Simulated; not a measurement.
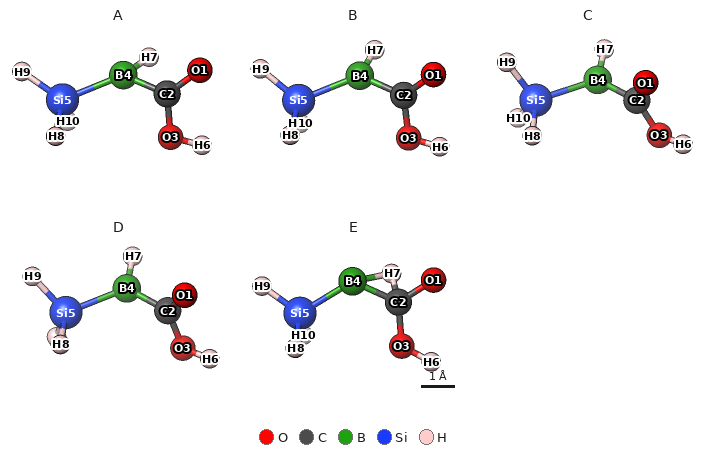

5 geometries from one relaxation of CH$_{5}$BO$_{2}$Si, in shuffled order. Style: ball-and-stick. Shown face on.

The run was meant to prepare an end point of a later path (hydrogen shift) calculation, from a guessed geometry; whether the relaxed structure still is that end point isn't judged here.

These are results of RKS PBE-D4/6-31G, not measurements. (no spin polarisation; force threshold 0.02 eV/Å; at most 50 steps)

> Order the frames from highest to lowest energy.

E, A, B, D, C. They are steps 0, 3, 5, 8, 21, at +5.264 eV, +1.362 eV, +0.379 eV, +0.022 eV relative to the last. Over 20 accepted moves (21 points after the start) the energy falls by 5.264 eV. The largest force component goes from 6.8 to 0.009 eV/Å. The line search rejected the trial step at point 9 of the run, counted from 0. The largest move after the best rigid fit is that of O1, 1.24 Å. By element the largest moves are O 1.24 Å, H 1.11 Å, B 0.86 Å, C 0.33 Å, Si 0.04 Å. Some distances before and after: C2–H7 1.090 → 2.370 Å, B4–H7 1.384 → 1.203 Å, B4–Si5 1.924 → 2.025 Å, Si5–H9 1.433 → 1.517 Å. Bonds break: C2–H7 (1.09 → 2.37 Å). Among the angles between lasting bonds that change: C2–B4–H7 43.2° → 118.2°, Si5–B4–H7 135.9° → 120.2°, C2–O3–H6 121.7° → 110.3°.

The PBE-D4/6-31G relaxation behind this (10 atoms in its input) needed 56 s on one thread of Arm Neoverse V2, with a peak memory of 0.16 GiB. Launch command: `dft run input.yaml --threads 1 --pin off --max-ram 2048MiB --backend cpu --events-out ev --progress --plain --runs-dir out`. The host was shared with other jobs. The program was a development build.
